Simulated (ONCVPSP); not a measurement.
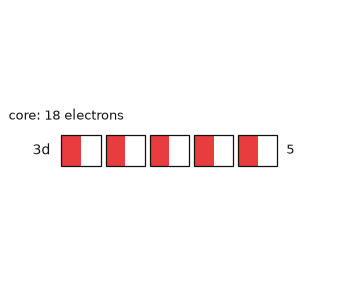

Fig. 1: The valence shells of the reference configuration: a box for each of the 2l + 1 orbitals, shaded by the share of the shell that is filled, with the electron count at the right.

## Pseudopotential generation, with input and output: Cr

System: chromium (Cr, Z = 24), core [Ar], reference valence 3d5 (an ion of charge +1), valence charge 6.
Method: ONCV potential, PBEsol, non-relativistic, made with ONCVPSP 4.0.1.

### Input file
```
# ATOM AND REFERENCE CONFIGURATION
# atsym  z   nc   nv     iexc    psfile
  Cr 24.00    5    1  -116133      upf
#
#   n    l    f
    1    0    2.00
    2    0    2.00
    2    1    6.00
    3    0    2.00
    3    1    6.00
    3    2    5.00
#
# PSEUDOPOTENTIAL AND OPTIMIZATION
# lmax
    2
#
#   l,   rc,      ep,       ncon, nbas, qcut
    0    1.25    0.31    3    8    4.70
    1    1.35    0.02    3    8    5.80
    2    1.00    0.00    3    6    9.60
#
# LOCAL POTENTIAL
# lloc, lpopt,  rc(5),   dvloc0
    4    4    0.75    1.00
#
# VANDERBILT-KLEINMAN-BYLANDER PROJECTORs
# l, nproj, debl
    0    2    0.50
    1    2    2.20
    2    2    3.10
#
# MODEL CORE CHARGE
# icmod, fcfact, rcfact
    0    0.00    0.00
#
# LOG DERIVATIVE ANALYSIS
# epsh1, epsh2, depsh
   -2.00    5.00    0.02
#
# OUTPUT GRID
# rlmax, drl
    6.00    0.01
#
# TEST CONFIGURATIONS
# ncnf
    4
# nvcnf
#   n    l    f
    2
    3    2    5.00
    4    0    1.00
#
    1
    3    2    4.00
#
    1
    3    2    3.00
#
    2
    3    2    5.00
    4    1    1.00
#
```

The log's header says scalar-relativistic, as this program prints it for non-relativistic runs too.

Hardware: 1 CPU thread, shared host.

Run as:
```bash
oncvpspnr.x < Cr.dat > Cr.out
```

### Log (extracts)
```
ONCVPSP  (Optimized Norm-Conservinng Vanderbilt PSeudopotential)
scalar-relativistic version 4.0.1

#   n    l    f        energy (Ha)
    1    0    2.00    -2.1441288E+02
    2    0    2.00    -2.4390420E+01
    2    1    6.00    -2.0773004E+01
    3    0    2.00    -2.9113323E+00
    3    1    6.00    -1.9096027E+00
    3    2    5.00    -3.6382580E-01

Reference configufation results
  iterations    30
  all-electron total energy (Ha)   -1.04272332D+03

Begin loop to  construct optimized pseudo wave functions
and semi-local pseudopoentials for all angular momenta

   Wellstate for l =  0  n =  5
     eigenvalue =   0.3100
     asymptotic potential =   0.8100
     half-point radius =  5.1942

   Wellstate for l =  0  n =  5
     eigenvalue =   0.8100
     asymptotic potential =   1.3100
     half-point radius =  3.6400

Calculating optimized projector #   1

 for l=   0

    Fraction of norm inside rc  0.027352
    Optimizing pswf for qcut=   4.70 a_B^-1,  ecut=  11.05 Ha
    Residual kinetic energy error=  6.00D-04 Ha
 ERROR pspot:  first pseudo wave function has node,          program will stop
 ERROR pspot: try changing psp parameters for this l
```

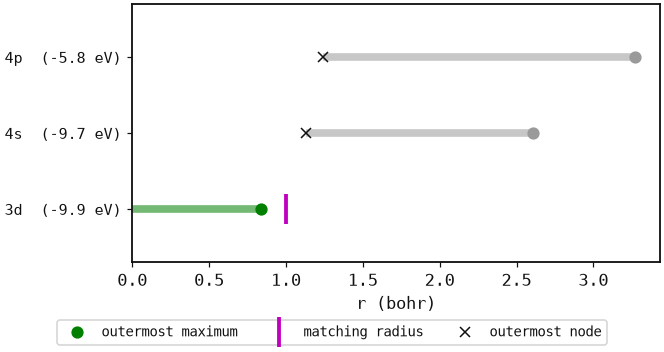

Fig. 2: Outer shells of the all-electron reference atom: each bar runs from the outermost node (or the nucleus) to the outermost maximum of u(r); the tick is the radius chosen for the pseudo-wave. Shells without a tick have no pseudo-wave of their own. Levels, nodes and maxima are from ld1.x, non-relativistic.

- Radii against the shells: 3d: 1.00 bohr, outside the maximum.

### Outcome

- outcome: ended with an error

### What went wrong

The generator stopped with the message “ERROR pspot: first pseudo wave function has node, program will stop”. In words: the optimised pseudo-wave of the first projector has a node, so the radial equation cannot be inverted for a potential. It was at work on the s channel when it stopped.

The ONCVPSP run behind this lasted 0.44 s of wall time on one thread (processor not recorded).
